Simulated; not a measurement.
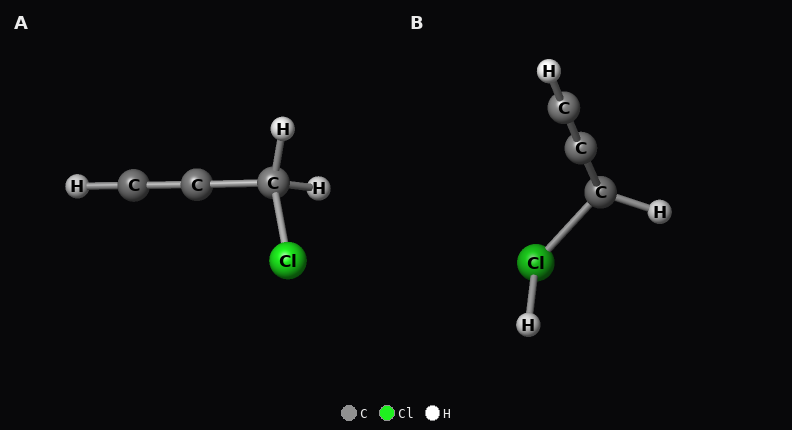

2 stationary structures of one formula. Geometries: PBE0-D4/def2-TZVP. Electronic energies: PBE0-D4/def2-TZVP, without zero-point energy. No frequency run is at hand to confirm each as a minimum. Each is one conformer, not always the lowest.

Rank them by energy, lowest first.

Answer. A is lowest (Cs); B lies 82.3 kcal/mol above it (C1).

Give E(B) − E(A) in kcal/mol at these levels too: PBE0-D4/def2-TZVPP; r2SCAN-D4/def2-TZVPP; ωB97M-V/def2-TZVPP; B3LYP-D4/def2-TZVPP; RHF-CCSD(T) (frozen core)/def2-TZVPP; PBE0-D4/def2-TZVP; PBE-D4/def2-TZVPP.

```json
{"level": "PBE0-D4/def2-TZVPP", "E(B) − E(A) (kcal/mol)": "+82.0"}
{"level": "r2SCAN-D4/def2-TZVPP", "E(B) − E(A) (kcal/mol)": "+79.8"}
{"level": "ωB97M-V/def2-TZVPP", "E(B) − E(A) (kcal/mol)": "+86.1"}
{"level": "B3LYP-D4/def2-TZVPP", "E(B) − E(A) (kcal/mol)": "+82.1"}
{"level": "RHF-CCSD(T) (frozen core)/def2-TZVPP", "E(B) − E(A) (kcal/mol)": "+87.7"}
{"level": "PBE0-D4/def2-TZVP", "E(B) − E(A) (kcal/mol)": "+82.3"}
{"level": "PBE-D4/def2-TZVPP", "E(B) − E(A) (kcal/mol)": "+75.9"}
```

Time and hardware: 14 timed runs behind this (inputs of 7 atoms) needed 1.8 to 50 s of wall time each (median 4.2 s), on 2 threads of Arm Neoverse V1. The hosts were shared with other jobs. The program was a development build.
